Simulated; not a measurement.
# C on the O site in ZnO: how the atoms around it move

C on the O site in ZnO, a crystal with space group P6₃mc: charge state −2, in a supercell of 72 atoms. The atoms were relaxed with PBE.

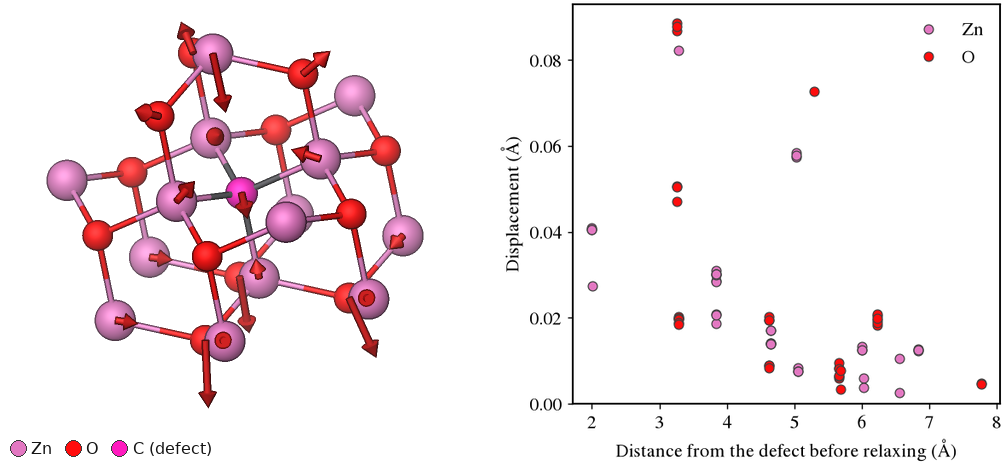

Left: the surroundings of the defect before relaxing, with arrows 17 times as long as the displacements. Right: how far each other atom moves.

The nearest neighbours of the C atom are four Zn. Their distance from it shrinks from 2.00 to 1.97 Å on average. The largest displacement of another atom is 0.09 Å; beyond 4.9 Å, half the shortest distance between a defect and its periodic image, no atom moves by more than 0.08 Å.

Measured cost: 2 min on 4 threads of Arm Neoverse V2, shared host (relaxation of atoms, PBE, Zn36CO35, 72 atoms, charge -2, k-mesh 1×1×1, cutoff 420 eV).
